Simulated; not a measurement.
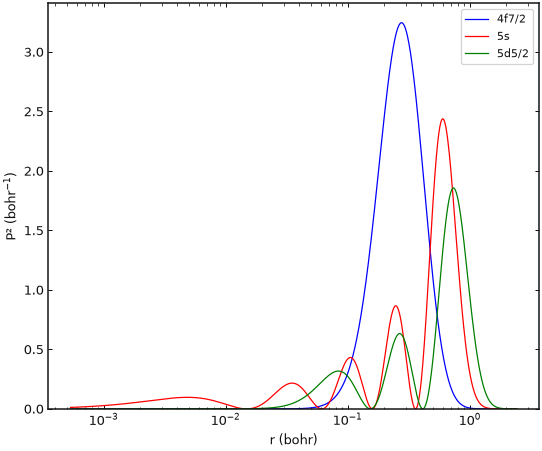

System: the plutonium ion Pu²⁰⁺, configuration [Xe] 4f14 5d6 (5d3/2: 4, 5d5/2: 2). Computed with the in-house radial solver: Dirac Kohn-Sham, exchange-only PBE, spin-unpolarised, spherical densities, finite nucleus.

The plot shows the radial probability densities P² (large components) of 4f7/2, 5d5/2 and 5s.

> Read the plot.

4f7/2: outer maximum at 0.276 bohr, ⟨r⟩ = 0.339 bohr, 0 nodes, eigenvalue −832.0 eV; 5s: outer maximum at 0.602 bohr, ⟨r⟩ = 0.623 bohr, 4 nodes, eigenvalue −739.4 eV; 5d5/2: outer maximum at 0.736 bohr, ⟨r⟩ = 0.771 bohr, 2 nodes, eigenvalue −487.4 eV.

The run behind this took 0.2 s of wall time on one thread (processor not recorded).
